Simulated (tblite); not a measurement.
**Polarizability calculation of CH2InN (charge −1)**

CH2InN (InH2(CN)), charge −1, multiplicity 2, computed with IPEA1-xTB, R-SCC, ALPB solvent methanol (tblite 0.8.0).

The geometry is that of the parent species in another charge or spin state. The geometry comes from this level: GFN2-xTB.

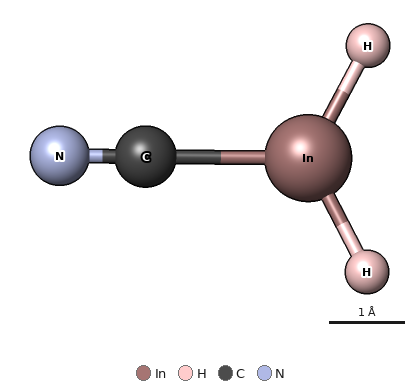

The structure (ball-and-stick view, seen at a tilt). Sticks mark near contacts. Bond lengths as drawn: C–In 2.17 Å, C–N 1.15 Å and H–In 1.72 Å.

Input (xtb_job.py):
```python
"""IPEA1-xTB finite-field polarizability"""
import json
import numpy as np
from tblite.interface import Calculator
from tblite.library import ffi

symbols = ["In", "H", "H", "C", "N"]
numbers = np.array([49, 1, 1, 6, 7])
positions = np.array([  # bohr
    [0.734801, 1.280195, 0.002948],
    [3.988664, 1.121156, 0.102896],
    [-1.018657, 4.027630, -0.047300],
    [-1.313681, -2.274115, -0.035621],
    [-2.391127, -4.154884, -0.022922],
])

def dipole(field):
    calculator = Calculator("IPEA1-xTB", numbers, positions, charge=-1, uhf=1)
    calculator.set("verbosity", 0)
    calculator.set("accuracy", 10)
    calculator.set("temperature", 2000 * 3.166811563e-6)  # kelvin to hartree
    calculator.add("alpb-solvation", "methanol")
    calculator.add("electric-field", ffi.new("double[3]", list(field)))
    return calculator.singlepoint()

F = 0.002  # field step, atomic units
res = dipole([0.0, 0.0, 0.0])
alpha = np.array([(dipole(F * v).get('dipole') - dipole(-F * v).get('dipole')) / (2 * F) for v in np.eye(3)])
print(f"E = {res.get('energy'):.8f} Eh")
print("polarizability tensor (bohr^3)")
for row in alpha:
    print("".join(f"{v:12.4f}" for v in row))
w = np.linalg.eigvalsh((alpha + alpha.T) / 2)
print("principal values", np.round(w, 3), " isotropic %.3f" % w.mean())
out = {k: np.asarray(res.get(k)).tolist() for k in ("energy", "gradient", "charges", "dipole", "orbital-energies", "orbital-occupations")}
out.update(symbols=symbols, positions=(positions * 0.529177210903).tolist(), alpha=alpha.tolist())
json.dump(out, open("results.json", "w"))
```

Launched with:
```bash
python xtb_job.py
```

Log:
```
E = -8.95945895 Eh
polarizability tensor (bohr^3)
     69.0395     33.6264     -4.7468
     33.6041    107.8203     -0.3648
     -4.6554     -0.3618    197.8206
principal values [ 49.521 127.136 198.023]  isotropic 124.893
```

Key numbers:

| quantity | value |
| --- | --- |
| outcome | converged |
| total energy | −8.959459 hartree |
| basis functions | 23 |
| largest force | 3.136 eV/Å |
| hardware | 1 thread of Intel Xeon @ 2.50GHz (Skylake/Cascade Lake), 176 GiB of memory available, shared host |
| peak memory | 0.11 GiB |

Remarks:

Settings chosen away from the usual ones: accuracy; etemp; solvent; solvent_model. These settings are looser than, or depart from, a standard set-up, so the numbers are not reference values for this system.

The tblite run behind this (5 atoms in its input) needed 0.34 s (wall time) on one thread of Intel Xeon Platinum 8259CL (Skylake/Cascade Lake). The machine was shared with other jobs, which can slow a run.
